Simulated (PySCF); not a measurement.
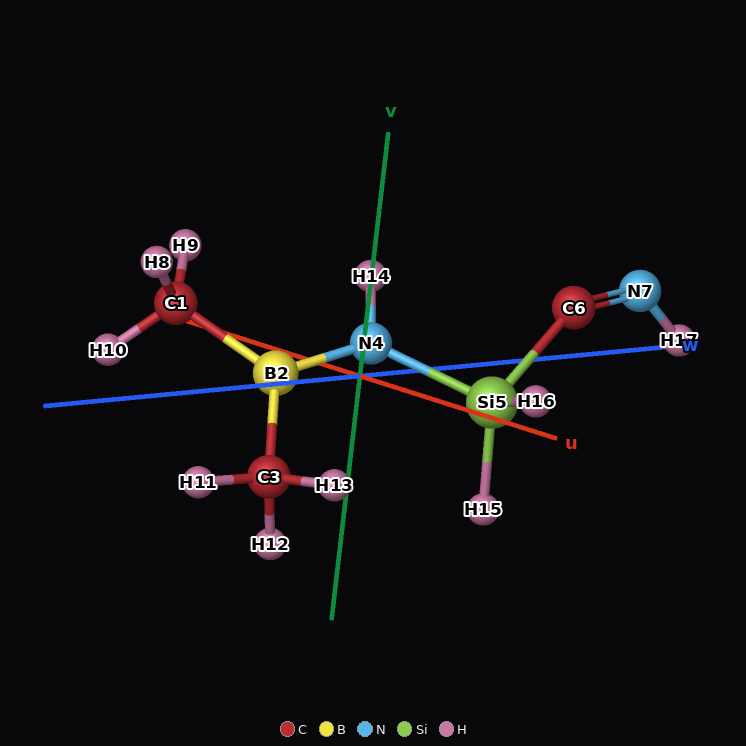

The lines u, v and w are the principal axes of the g tensor. Charge 0, doublet. The geometry was computed by an optimisation with GFN2-xTB. No frequency run is at hand to confirm it as a minimum. Properties computed with UKS B3LYP, pcH-1 on B C H N Si, non-relativistic, mean-field spin-orbit, GIAO (PySCF 2.14.0).

Along which axis does g lie farthest from the free-electron value?

Along w (nearly parallel to the C6–N7 bond): the shift is −3917 ppm.

Give the principal values and shifts.

| axis | g | shift (ppm) |
| --- | --- | --- |
| u | 2.00325 | 931 |
| v | 2.00208 | −242 |
| w | 1.99840 | −3917 |

The geometry is semi-empirical. Around B, Si such bond lengths and angles can be off by a tenth of an ångström or more and by several degrees, and values that hang on the shape move with them.

Cost: the PySCF run behind this (17 atoms in its input) took 1.7 min of wall time on one thread of Arm Neoverse V2, with a peak memory of 1 GiB. The host was shared, so the time is rough.
